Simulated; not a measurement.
# Stack of 1T-SiSe2 under Y2C(OH)2 MXene, unshifted in a perpendicular field

Aim: how the stack of 1T-SiSe2 under Y2C(OH)2 MXene, unshifted screens a field along its normal, and what the field does to its bands. A positive field points along +c.

Main program and level: unnamed code; plane-wave DFT, PBE-D3(BJ), built-in PAW.

### 1. Set-up

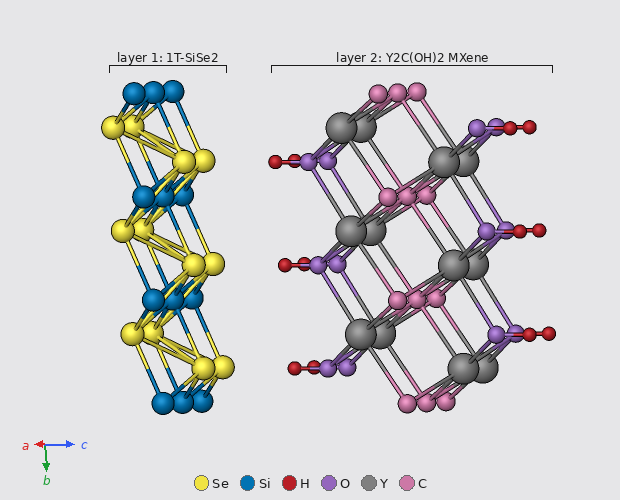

The cell as given, from the side, with the c axis across the page (selenium yellow, silicon blue, hydrogen red, oxygen purple, yttrium grey, carbon pink). 2×3×1 cells are drawn. Some periodic images of atoms are drawn too.

The cell holds 10 atoms: 2 Se, 1 Si, 2 H, 2 O, 2 Y and 1 C. Cell: a = 3.494 Å, b = 3.494 Å, c = 54.431 Å, α = 90.0°, β = 90.0°, γ = 120.0°. Regions: layer 1: 1T-SiSe2, 3 atoms (2 Se and 1 Si); layer 2: Y2C(OH)2 MXene, 7 atoms (2 H, 2 O, 2 Y and 1 C). Vacuum lies along c.

### 2. Relaxation

The starting cell is a guess, so the in-plane lattice and the atoms are relaxed first, with the slab cut off from its images along the normal.

File input.yaml:

```yaml
crystal:
  lattice:
    - [3.49388, 0.0, 0.0]
    - [-1.74694, 3.0257888378, 0.0]
    - [0.0, 0.0, 54.4306827292]
  atoms:
    - { symbol: Se, position: [0.6666666667, 0.3333333333, 0.3922420027] }
    - { symbol: Si, position: [0.0, 0.0, 0.4088507395] }
    - { symbol: Se, position: [0.3333333333, 0.6666666667, 0.4254594764] }
    - { symbol: H, position: [0.3333333333, 0.6666666667, 0.4750638515] }
    - { symbol: O, position: [0.3333333333, 0.6666666667, 0.4930684025] }
    - { symbol: "Y", position: [0.6666666667, 0.3333333333, 0.5162003011] }
    - { symbol: C, position: [0.0, 0.0, 0.5414109244] }
    - { symbol: "Y", position: [0.3333333333, 0.6666666667, 0.5666215478] }
    - { symbol: O, position: [0.6666666667, 0.3333333333, 0.5897534464] }
    - { symbol: H, position: [0.6666666667, 0.3333333333, 0.6077579973] }
  periodic: [true, true, false]
kpoints:
  mp_grid: { grid: [12, 12, 1] }
hamiltonian:
  xc: pbe
  dispersion: d3bj
scf:
  occupations: { method: fermi_dirac, width: 0.05 }
  convergence: { dr2_threshold: 1.0e-09 }
relax:
  f_tol: 0.004
  max_steps: 90
  cell: {}
output:
  write_potential: true
  write_density: true
  volumetric_format: npy
```

Command:

```console
dft run input.yaml --threads 4 --pin off --max-ram 6144MiB --backend cpu --events-out ev --progress --plain --runs-dir out
```

Numbers of over 12 decimals in the logs are rounded to 6 here.

What it wrote:

```text
Warning: relax.cell: scf.convergence.dr2_threshold = 1e-9 eV is looser than the 2.11764549162e-10 eV advised for a relaxation that steers and ends on the stress (1e-10 eV for each atom of the cell: 10, times the square of relax.cell.stress_2d_tol = 0.05 N/m over 21.7 Å (the atoms' height at the walk's start and 5 Å past either face), 2.301e-2 GPa, over a crystal's default 0.05). What an SCF threshold leaves in a stress goes as its square root, and in the free energy as the threshold itself, and one threshold admits the most on a small cell: [figures from the program's tests cut] Set scf.convergence.dr2_threshold to 2.11764549162e-10 eV or tighter. [rest of the remark cut]
Engine: dft, x86_64-unknown-linux-gnu
Pseudopotentials: kind: paw
Pseudopotential: Se, paw, valence charge 16, recommended cutoff 420 eV (normal), Se.paw
Pseudopotential: Si, paw, valence charge 4, recommended cutoff 420 eV (normal), Si.paw
Pseudopotential: H, paw, valence charge 1, recommended cutoff 420 eV (normal), H.paw
Pseudopotential: O, paw, valence charge 6, recommended cutoff 420 eV (normal), O.paw
Pseudopotential: Y, paw, valence charge 11, recommended cutoff 420 eV (normal), Y.paw
Pseudopotential: C, paw, valence charge 4, recommended cutoff 420 eV (normal), C.paw
Functional definition: PBE
  parameter kappa = 0.804
  parameter beta = 0.066725
  exchange = pbe_x(kappa = kappa, mu = beta*pi^2/3)
  correlation = pbe_c(beta = beta)
Crystal: 10 atoms, lattice volume = 575.427 Å³
Basis set: ecut = 420 eV, 11215 PW (Γ), exchange–correlation on 48×48×750 points (8 copies of the dense FFT grid, shifted against one another)
Bands: 48, of which v1, the nominal top of the filled ones, is band 38 counted from 1 (37 counted from 0)
Symmetry: 6 space group operations
Space group: P3m1 (ITA 156), of the structure as read, at distance tolerance 8.3e-5 Å
k-points: 19 of 144 (time reversal used)
Non-local potential: Se, projectors of the file, l = 0: 2, l = 1: 2, l = 2: 3, l = 3: 1
Non-local potential: Si, projectors of the file, l = 0: 2, l = 1: 2, l = 2: 2
Non-local potential: H, projectors of the file, l = 0: 2, l = 1: 1
Non-local potential: O, projectors of the file, l = 0: 2, l = 1: 2, l = 2: 1
Non-local potential: Y, projectors of the file, l = 0: 3, l = 1: 2, l = 2: 2, l = 3: 1
Non-local potential: C, projectors of the file, l = 0: 2, l = 1: 2, l = 2: 1
PAW form: soft (Blöchl's): semilocal exchange-correlation on the pseudo side does not see the compensation charge
PAW one-centre angular grid: Se, 590 points (default); XC on 64 Gauss nodes
PAW one-centre angular grid: Si, 110 points (default); XC on 64 Gauss nodes
PAW one-centre angular grid: H, 110 points (default); XC on 64 Gauss nodes
PAW one-centre angular grid: O, 110 points (default); XC on 64 Gauss nodes
PAW one-centre angular grid: Y, 590 points (default); XC on 64 Gauss nodes
PAW one-centre angular grid: C, 110 points (default); XC on 64 Gauss nodes
Initial density: superposition of atomic densities (neutral atoms: chi_scale 0, normalization atom), corrected by the library's trained network
Initial wavefunctions: pseudopotential atomic-orbital guess
Functional: x = pbe(κ = 0.804, μ = 0.219515), c = pbe(β = 0.066725)
SCF iter   1: F=—  HF=-20693.228317 eV  |F-HF|=—  |Δ(HF+E_count)|=         —  Δρ=2.23e-3  dr2=4.43e-1  ethr=1.77e-3  ⟨swp⟩=15.6  Hψ=6098  notcnv=0  defer=23
preconditioner: auto → LDOS  [metal: Δε(μ)=0.135 eV  Ē_g=9.146 eV  σ=0.050 eV  W_gap=0.47  n_scr=32 (ndim 8)  ℏωp=9.2 eV  f_vac=0.733  D(μ)=0.20/eV (n_scr^D=4)  β→1.0]
SCF iter   2: F=—  HF=-20693.268114 eV  |F-HF|=—  |Δ(HF+E_count)|=   3.98e-2  Δρ=4.48e-3  dr2=4.51e0  ethr=5.82e-4  ⟨swp⟩=4.9  Hψ=1796  notcnv=0  defer=53  recentre
SCF iter   3: F=—  HF=-20693.213156 eV  |F-HF|=—  |Δ(HF+E_count)|=   5.50e-2  Δρ=1.47e-3  dr2=3.36e-1  ethr=5.82e-4  ⟨swp⟩=4.4  Hψ=1611  notcnv=0  defer=49
SCF iter   4: F=—  HF=-20693.198256 eV  |F-HF|=—  |Δ(HF+E_count)|=   1.49e-2  Δρ=8.35e-4  dr2=6.14e-2  ethr=4.42e-4  ⟨swp⟩=4.3  Hψ=1378  notcnv=0  defer=51
SCF iter   5: F=—  HF=-20693.192453 eV  |F-HF|=—  |Δ(HF+E_count)|=   5.80e-3  Δρ=3.90e-4  dr2=3.40e-2  ethr=8.08e-5  ⟨swp⟩=3.7  Hψ=1613  notcnv=0  defer=52
SCF iter   6: F=—  HF=-20693.191670 eV  |F-HF|=—  |Δ(HF+E_count)|=   7.83e-4  Δρ=2.06e-4  dr2=8.99e-3  ethr=4.47e-5  ⟨swp⟩=1.8  Hψ=1004  notcnv=0  defer=52
SCF iter   7: F=—  HF=-20693.191525 eV  |F-HF|=—  |Δ(HF+E_count)|=   1.45e-4  Δρ=4.11e-5  dr2=8.19e-5  ethr=1.18e-5  ⟨swp⟩=1.8  Hψ=1071  notcnv=0  defer=52
SCF iter   8: F=—  HF=-20693.191592 eV  |F-HF|=—  |Δ(HF+E_count)|=   6.68e-5  Δρ=3.62e-5  dr2=1.92e-4  ethr=1.08e-7  ⟨swp⟩=3.4  Hψ=1639  notcnv=0  defer=52
SCF iter   9: F=—  HF=-20693.191590 eV  |F-HF|=—  |Δ(HF+E_count)|=   1.46e-6  Δρ=1.97e-5  dr2=6.40e-5  ethr=1.08e-7  ⟨swp⟩=2.0  Hψ=1006  notcnv=0  defer=52
SCF iter  10: F=—  HF=-20693.191588 eV  |F-HF|=—  |Δ(HF+E_count)|=   2.31e-6  Δρ=3.99e-6  dr2=1.01e-6  ethr=8.42e-8  ⟨swp⟩=1.4  Hψ=944  notcnv=0  defer=52
SCF iter  11: F=—  HF=-20693.191557 eV  |F-HF|=—  |Δ(HF+E_count)|=   3.10e-5  Δρ=2.80e-6  dr2=2.38e-7  ethr=1.33e-9  ⟨swp⟩=2.9  Hψ=1520  notcnv=0  defer=53
SCF iter  12: F=—  HF=-20693.191557 eV  |F-HF|=—  |Δ(HF+E_count)|=   1.24e-8  Δρ=1.04e-6  dr2=3.45e-8  ethr=3.13e-10  ⟨swp⟩=2.8  Hψ=1414  notcnv=0  defer=53
SCF iter  13: F=—  HF=-20693.191557 eV  |F-HF|=—  |Δ(HF+E_count)|=   1.06e-8  Δρ=3.18e-7  dr2=3.96e-9  ethr=4.54e-11  ⟨swp⟩=2.4  Hψ=1242  notcnv=0  defer=53
SCF iter  14: F=-20693.191557 eV  HF=-20693.191557 eV  |F-HF|=2.55e-11  |Δ(HF+E_count)|=   1.30e-9  Δρ=1.22e-7  dr2=2.46e-10  ethr=1.32e-12  ⟨swp⟩=11.3  Hψ=6421  notcnv=0
SCF 1 converged in 14 iterations: F = -20693.191557 eV  dr2 = 2.46e-10
  greatest PAW one-centre occupation: 1.000 electrons in one spin orbital (limit 2), on the Se atom at site 2 (counted from 0), in its partial waves of l = 2
relax step   1: F+E_penalty+E_count = -20693.19155677 eV  Δ(F+E_penalty+E_count) = +0.000e0 eV  max|allowed force component| = 7.500e0 eV/Å  Δτ_max = 0.0000 Å  P = +30.026 N/m  Ω = 575.427 Å³  fix = [c, alpha, beta]  reactions: c +0.000 N/m  (14 SCF iters, accepted)
Crystal: 10 atoms, lattice volume = 584.112 Å³
Basis set: ecut = 420 eV, 11347 PW (Γ), exchange–correlation on 48×48×750 points (8 copies of the dense FFT grid, shifted against one another)
Initial density: handed on by an earlier stage of this run
Initial wavefunctions: those handed on with the density
SCF iter   1: F=—  HF=-20696.003106 eV  |F-HF|=—  |Δ(HF+E_count)|=         —  Δρ=8.27e-3  dr2=9.79e0  ethr=3.10e-3  ⟨swp⟩=8.9  Hψ=3779  notcnv=0  defer=7
[...]
relax step   9: F+E_penalty+E_count = -20697.25206654 eV  Δ(F+E_penalty+E_count) = -1.823e-4 eV  max|allowed force component| = 7.674e-3 eV/Å  Δτ_max = 0.0063 Å  P = +0.002 N/m  Ω = 589.505 Å³  energy of the carried Pulay correction = -5.814e-3 eV  fix = [c, alpha, beta]  reactions: c +0.000 N/m  (8 SCF iters, accepted)
relax step  10: F+E_penalty+E_count = -20697.25206982 eV  Δ(F+E_penalty+E_count) = -3.283e-6 eV  max|allowed force component| = 1.218e-3 eV/Å  Δτ_max = 0.0007 Å  P = -0.002 N/m  Ω = 589.504 Å³  energy of the carried Pulay correction = -5.813e-3 eV  fix = [c, alpha, beta]  reactions: c -0.000 N/m  (6 SCF iters, accepted)
relax step  11: F+E_penalty+E_count = -20697.25876475 eV  Δ(F+E_penalty+E_count) = -6.695e-3 eV  max|allowed force component| = 8.161e-4 eV/Å  Δτ_max = 0.0000 Å  P = +0.107 N/m  Ω = 589.504 Å³  fix = [c, alpha, beta]  reactions: c +0.000 N/m  stress off target by 1.07e-1 N/m on what of the cell is left free  SCF on the basis re-selected at this cell (its energy is not comparable with the rows above)  (10 SCF iters)
relax step  12: F+E_penalty+E_count = -20697.25863260 eV  Δ(F+E_penalty+E_count) = +1.322e-4 eV  max|allowed force component| = 3.968e-3 eV/Å  Δτ_max = 0.0009 Å  P = +0.007 N/m  Ω = 589.891 Å³  energy of the carried Pulay correction = -1.569e-4 eV  fix = [c, alpha, beta]  reactions: c +0.000 N/m  (8 SCF iters, accepted)
iter 1 solved again at ethr=4.51e-7 eV; its pass at ethr=3.10e-3 eV (dr2=3.43e-4 eV) is discarded
SCF iter   1: F=—  HF=-20697.256735 eV  |F-HF|=—  |Δ(HF+E_count)|=         —  Δρ=4.78e-5  dr2=1.03e-6  ethr=4.51e-7  ⟨swp⟩=5.5  Hψ=9136  notcnv=0
preconditioner: auto → LDOS  [metal: Δε(μ)=0.082 eV  Ē_g=8.673 eV  σ=0.050 eV  W_gap=0.38  n_scr=32 (ndim 8)  ℏωp=9.2 eV  f_vac=0.724  D(μ)=2.23/eV (n_scr^D=14)  β→1.0]
SCF iter   2: F=—  HF=-20697.258744 eV  |F-HF|=—  |Δ(HF+E_count)|=   2.01e-3  Δρ=5.77e-6  dr2=2.94e-6  ethr=1.36e-9  ⟨swp⟩=4.6  Hψ=2821  notcnv=0  defer=2
SCF iter   3: F=—  HF=-20697.258745 eV  |F-HF|=—  |Δ(HF+E_count)|=   1.37e-6  Δρ=6.01e-6  dr2=1.99e-7  ethr=1.36e-9  ⟨swp⟩=2.5  Hψ=1444  notcnv=0  defer=1
SCF iter   4: F=—  HF=-20697.258721 eV  |F-HF|=—  |Δ(HF+E_count)|=   2.40e-5  Δρ=3.10e-6  dr2=1.02e-7  ethr=2.62e-10  ⟨swp⟩=3.1  Hψ=1667  notcnv=0  defer=1
SCF iter   5: F=—  HF=-20697.258742 eV  |F-HF|=—  |Δ(HF+E_count)|=   2.10e-5  Δρ=5.45e-7  dr2=4.39e-9  ethr=1.35e-10  ⟨swp⟩=2.2  Hψ=1251  notcnv=0  defer=1
iter 6 met the thresholds in force, and the SCF goes on: an eigenvalue changes by 4.09 meV, over its tolerance of 1.10 meV (output.eigenvalues, Limitations)
SCF iter   6: F=-20697.258745 eV  HF=-20697.258745 eV  |F-HF|=1.52e-7  |Δ(HF+E_count)|=   2.79e-6  Δρ=1.45e-7  dr2=2.17e-10  ethr=1.32e-12  ⟨swp⟩=19.3  Hψ=8191  notcnv=0
SCF iter   7: F=-20697.258745 eV  HF=-20697.258745 eV  |F-HF|=3.87e-9  |Δ(HF+E_count)|=   1.48e-7  Δρ=3.53e-8  dr2=2.92e-11  ethr=1.00e-12  ⟨swp⟩=12.4  Hψ=5932  notcnv=0
SCF 13 converged in 7 iterations: F = -20697.258745 eV  dr2 = 2.92e-11
relax step  13: F+E_penalty+E_count = -20697.25874484 eV  Δ(F+E_penalty+E_count) = -1.122e-4 eV  max|allowed force component| = 3.967e-3 eV/Å  Δτ_max = 0.0000 Å  P = +0.009 N/m  Ω = 589.891 Å³  fix = [c, alpha, beta]  reactions: c +0.000 N/m  stress off target by 8.55e-3 N/m on what of the cell is left free  SCF on the basis re-selected at this cell (its energy is not comparable with the rows above)  (7 SCF iters)
basis re-selected at this cell: Δ(F+E_penalty+E_count) = -1.122e-4 eV, ΔP = +0.001 N/m vs the last step (what re-selecting the basis moved, of the pressure what is left beyond the Pulay correction that the steps carried, after the strain that the cell walked since its last selection, with what the two solves' SCF thresholds leave and, on support functions, any second-order correction that the steps lacked; it is no m [...]
WARN: The output density's exchange-correlation potential varies sharply where the density is thin. Do not read a vacuum level from v_tot or v_xc, or from such a field of the output density. On a cell that repeats whose density bears no net charge and no dipole along the vacuum's axis use v_es (v_loc + v_h of the components); under efield.dipole_correction with no amplitude use v_es + v_field, which holds any externa [...]
SCF converged after 7 iterations
an eigenvalue changed by more than its tolerance at an iteration that met the thresholds in force, so the SCF went on 1 time: the last check found none over its tolerance
Free energy (F): -20697.258745 eV
Harris-Foulkes:  -20697.258745 eV  (|F-HF|=3.87e-9)
Internal energy: -20697.240475 eV  (E = F + TS)
E sigma→0 (E₀):  -20697.249610 eV
Entropy (-TS):   -0.018270 eV (-1.827 meV/atom)
Fermi energy:    -3.259885 eV
--- Per-component energies (eV) ---
  E_band       = -1900.281212
  E_kinetic    = 1360.883160
  E_local      = -437574.497843  (includes V_loc(G=0)·N_el)
  E_nonlocal   = -942.131446
  E_hartree    = 217961.618331
  E_xc         = -827.906897
  E_vxc        = -917.645150  (∫ρ·V_xc dr)
  E_paw        = -10402.162084  (= ΣΔE_a)
  E_vpaw       = 249.870263  (= ΣTr[D̂ρ^β])
  E_aug_tail   = 0.001285  (compensation charges beyond the density's cutoff)
  E_ewald      = 209728.900401
  E_disp       = -1.945381  (pairwise vdW)
  E_smearing   = -0.018270  (= −TS)
  E_closure    = -0.000000  (closes the sum)
  Σ components = -20697.258745   (vs F -20697.258745, Δ=0.00e0)
--- Forces (eV/Å), atoms counted from 1 ---
  atom   1  Se     0.00000000     0.00000000     0.00165427
  atom   2  Si    -0.00000000     0.00000000    -0.00047978
  atom   3  Se    -0.00000000    -0.00000000    -0.00065533
  atom   4  H      0.00000000     0.00000000    -0.00061124
  atom   5  O     -0.00000000    -0.00000000     0.00071745
  atom   6  Y     -0.00000000    -0.00000000    -0.00264361
  atom   7  C      0.00000000     0.00000000     0.00396777
  atom   8  Y      0.00000000     0.00000000    -0.00366980
  atom   9  O      0.00000000     0.00000000     0.00090477
  atom  10  H      0.00000000     0.00000000     0.00081890
  max |Σ_I F_I| component: 3.40e-6 eV/Å
--- 2D stress c σ (N/m, compression-positive) ---
        0.008546       0.000000       0.000000
        0.000000       0.008546      -0.000000
        0.000000      -0.000000       0.000000
  P = ½ c Tr σ = 0.0085 N/m
--- Band table (eV; the first three rows and the last of 19) ---
  k-point 0: bands = [... 34 lower, -4.5768, -4.5768, -3.1573, -3.1573, -2.7135, -2.1482, -1.4876, -0.8745, ... 6 higher]
  k-point 1: bands = [... 34 lower, -4.7233, -4.3027, -3.4321, -3.1996, -2.5866, -1.6042, -1.3757, -0.7632, ... 6 higher]
  k-point 2: bands = [... 34 lower, -4.4863, -4.2393, -3.9474, -3.2885, -2.2965, -1.5402, -1.0469, -0.8910, ... 6 higher]
  k-point 18: bands = [... 34 lower, -5.3039, -4.6140, -4.5487, -3.9528, -2.1086, 0.1166, 0.4541, 0.6404, ... 6 higher]
  the weakly bound empty levels are not read free of the cell's end (no_gap_told)
--- Relaxed structure (11 steps of the walk, 10 accepted, 2 SCFs on fresh bases) ---
  F+E_penalty+E_count = -20697.25874484 eV   max|allowed force component| = 3.967e-3 eV/Å   (the final SCF, on the basis selected at the relaxed cell)
  cell:  # Å, volume = 589.8915 Å³
    - [3.537520, 0, 0]
    - [-1.768760, 3.063582, 0]
    - [0, 0, 54.4306827292]
  atoms:
    - { symbol: Se, position: [0.666667, 0.333333, 0.380852] }
    - { symbol: Si, position: [-7.434016766450164e-19, -1.4868033532900178e-18, 0.406617] }
    - { symbol: Se, position: [0.333333, 0.666667, 0.432916] }
    - { symbol: H, position: [0.333333, 0.666667, 0.475884] }
    - { symbol: O, position: [0.333333, 0.666667, 0.493962] }
    - { symbol: Y, position: [0.666667, 0.333333, 0.515749] }
    - { symbol: C, position: [2.954861528106223e-19, 5.909723056211867e-19, 0.542299] }
    - { symbol: Y, position: [0.333333, 0.666667, 0.567416] }
    - { symbol: O, position: [0.666667, 0.333333, 0.591473] }
    - { symbol: H, position: [0.666667, 0.333333, 0.609261] }
```

Wall time 2.7 min (4 threads of Intel Xeon Platinum 8488C (Sapphire Rapids), shared host); peak memory 1.3 GiB; 10 min of CPU time.

Relaxation path:

| step | energy less that of the first step (eV) | largest force component (eV/Å) | volume (Å³) |
| --- | --- | --- | --- |
| 1 | 0.0000 | 7.4999 | 575.43 |
| 2 | -2.5396 | 4.7126 | 584.11 |
| 3 | -3.8068 | 1.8773 | 583.50 |
| 4 | -4.0152 | 0.7647 | 581.95 |
| 5 | -4.0507 | 0.4651 | 588.34 |
| 6 | -4.0562 | 0.1127 | 591.95 |
| 7 | -4.0529 | 0.6165 | 590.86 |
| 8 | -4.0603 | 0.0312 | 589.66 |
| 9 | -4.0605 | 0.0077 | 589.50 |
| 10 | -4.0605 | 0.0012 | 589.50 |
| 11* | -4.0672 | 0.0008 | 589.50 |
| 12 | -4.0671 | 0.0040 | 589.89 |
| 13* | -4.0672 | 0.0040 | 589.89 |

Relaxation steps marked * repeat the geometry before them on a plane-wave basis chosen anew for their cell, so energy and pressure can jump there. Relaxation step 7 was tried and not accepted.

The run keeps the 6 symmetry operations that it works with, so distortions that break them were not tested.

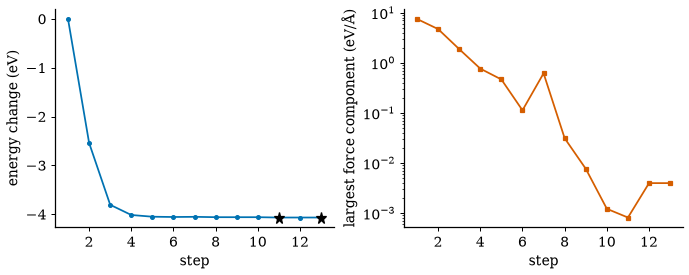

Energy and largest force along the relaxation. Stars mark steps on a basis chosen anew.

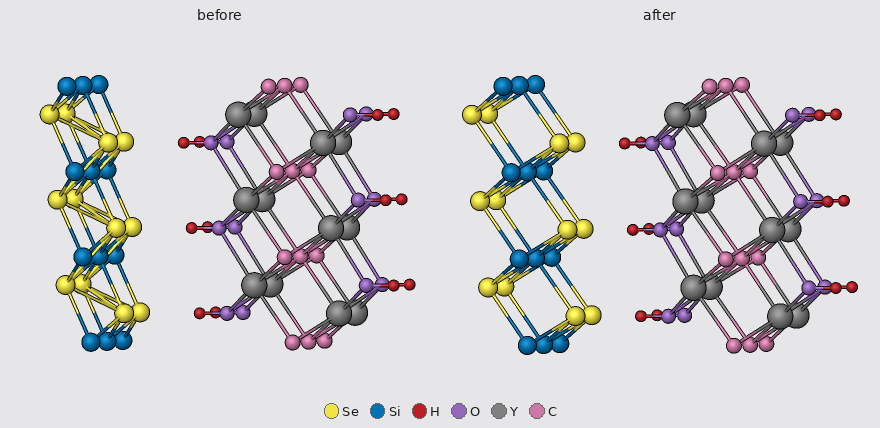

The structure before and after the relaxation, drawn at the same scale.

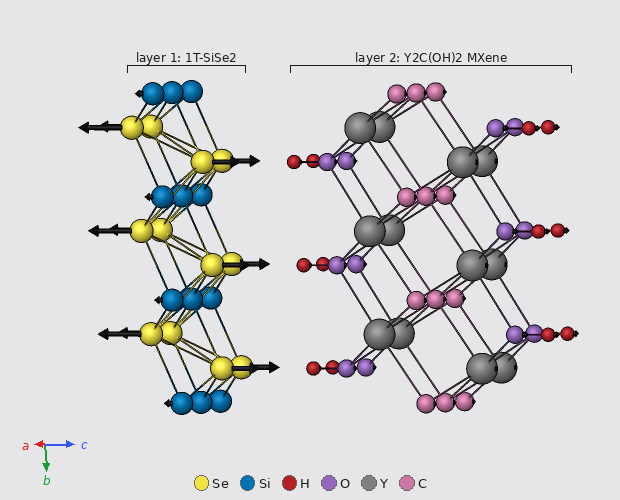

Displacements in the relaxation, exaggerated, measured against the changing cell; the longest in the cell stands for 0.62 Å. 2×3×1 cells are drawn. Some periodic images of atoms are drawn too.

| cell as run | before | after | change |
| --- | --- | --- | --- |
| a (Å) | 3.494 | 3.538 | +1.2 % |
| b (Å) | 3.494 | 3.538 | +1.2 % |

The atoms that moved most (Å, along periodic axes as changes of fractional coordinates times the final cell, across vacuum about the mean position):

```csv
atom,dx,dy,dz,length
Se1,0.000,0.000,-0.620,0.620
Se3,0.000,0.000,0.406,0.406
Si2,0.000,0.000,-0.122,0.122
O9,0.000,0.000,0.094,0.094
H10,0.000,0.000,0.082,0.082
O5,0.000,0.000,0.049,0.049
C7,0.000,0.000,0.048,0.048
H4,0.000,0.000,0.045,0.045
```

This step gave:

```yaml
energy_at_zero_smearing: -20697.2496 eV
```

The lattice constant a goes from 3.494 to 3.538 Å.

(Part 1 of 3 ends here.)

[Logs are printed without paths, hosts, clocks, repeated set-up lines and the standing remarks that a program may print on its own settings, such as how far it seeks lower states.]

[Hosts, paths, dates, database ids (printed as entryN), source tags and the programs' standing remarks are cut or masked in the printed files.]

[Maps of the electrostatic potential energy from the program leave out the sawtooth potential of an applied field or a dipole correction, so their vacuum need not be flat; planar profiles and work functions include it.]
